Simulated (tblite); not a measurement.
**Single-point calculation of C₆H₉Cl₂PRu**

System: C₆H₉Cl₂PRu (Ru(C6H6)Cl2(PH3)), SMILES [PH3]->[Ru]12345([Cl])([Cl])<-[cH]6[cH]->1[cH]->2[cH]->3[cH]->4[cH]->56.
Method: GFN1-xTB, R-SCC (tblite 0.8.0).

The geometry comes from this level: GFN2-xTB.

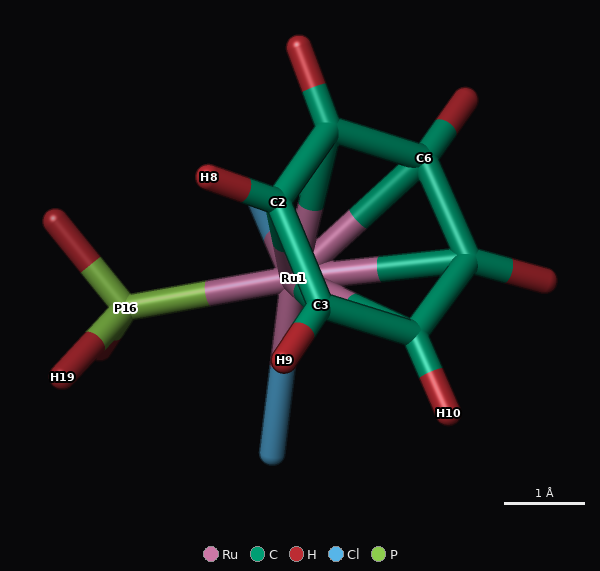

*The structure (stick view, seen at a tilt; atoms are numbered from 1 in the order of the input). Sticks mark near contacts.*

Bond lengths as drawn: Cl–Ru 2.38 Å, C–C 1.40 to 1.42 Å, C–H 1.08 to 1.09 Å, C–Ru 2.26 to 2.33 Å, H–P 1.38 to 1.40 Å and P–Ru 2.25 Å.

**Key numbers**

| quantity | value |
| --- | --- |
| outcome | converged |
| total energy | −32.059112 hartree |
| largest force | 1.599 eV/Å |
| dipole moment | 7.84 D |
| hardware | 1 thread of Intel Xeon @ 2.50GHz (Skylake/Cascade Lake), 189 GiB of memory available, shared host |
| wall time | 1.8 s |
| peak memory | 0.12 GiB |

Settings chosen away from the usual ones: mixer_damping.

**Input (calc.py)**
```python
import json
import numpy as np
from ase.io import read
from tblite.ase import TBLite
from ase.units import kJ, mol as mol_
from ase.units import Debye

system = read("start.xyz")
start = system.get_positions()

system.calc = TBLite(
    method="GFN1-xTB",
    multiplicity=1,
    max_iterations=100,
    mixer_damping=0.1,
)
print(f"E: {system.get_potential_energy() / (kJ / mol_):.6f} kJ/mol")
print(f"Dipole: {np.linalg.norm(system.get_dipole_moment()) / Debye:.4f} D")
print("Charges:", np.round(system.get_charges(), 4))
json.dump(dict(energy=system.get_potential_energy(), forces=system.get_forces().tolist(), dipole=system.get_dipole_moment().tolist(), charges=system.get_charges().tolist(),
               symbols=system.get_chemical_symbols(), start=start.tolist(), final=system.positions.tolist()), open("results.json", "w"))
```

**File start.xyz**
```
19

Ru     0.112320     0.183040    -0.546610
C     -0.613800    -0.757030     1.380180
C      0.791100    -0.906450     1.321870
C      1.604080     0.234560     1.149880
C      1.037640     1.528720     1.109840
C     -0.359670     1.661920     1.132620
C     -1.191940     0.525140     1.278020
H     -1.242810    -1.621090     1.564820
H      1.244120    -1.881780     1.456050
H      2.683560     0.121360     1.138510
H      1.674620     2.403630     1.069770
H     -0.810100     2.648590     1.106370
H     -2.264240     0.650350     1.373410
Cl     1.797960    -0.277500    -2.168050
Cl    -1.119320     1.403560    -2.181340
P     -0.643510    -1.144140    -2.198160
H     -0.487030    -0.880860    -3.540930
H     -2.013170    -1.422360    -2.225290
H     -0.199820    -2.469660    -2.220950
```

Launch command:
```bash
python calc.py
```

**The program's output**
```
------------------------------------------------------------
  cycle        total energy    energy error   density error
------------------------------------------------------------
      1     -31.99441556004  -3.2303961E+01   6.0920206E-01
      2     -32.03440568538  -3.9990125E-02   5.4211411E-01
      3     -31.96888976737   6.5515918E-02   2.0849355E-01
      4     -32.01635693603  -4.7467169E-02   9.1564392E-02
      5     -32.05429937386  -3.7942438E-02   3.2225495E-02
      6     -32.05833870815  -4.0393343E-03   2.0316610E-02
      7     -32.05889997016  -5.6126201E-04   6.3724375E-03
      8     -32.05903428135  -1.3431118E-04   4.1490880E-03
      9     -32.05910920397  -7.4922628E-05   1.1052883E-03
     10     -32.05911109186  -1.8878862E-06   6.7035568E-04
     11     -32.05911203612  -9.4425472E-07   2.8294764E-04
     12     -32.05911218463  -1.4851603E-07   7.7825810E-05
     13     -32.05911218344   1.1913457E-09   7.7708265E-05
     14     -32.05911219695  -1.3510650E-08   1.5152260E-05
------------------------------------------------------------

 total:                                   0.092 sec
E: -84171.187492 kJ/mol
Dipole: 7.8440 D
Charges: [ 0.0752 -0.0005 -0.0161  0.0121 -0.0154  0.0123 -0.0142  0.0465  0.051
  0.0553  0.055   0.0552  0.0522 -0.2919 -0.2917  0.0861  0.0694  0.0296
  0.0298]
```
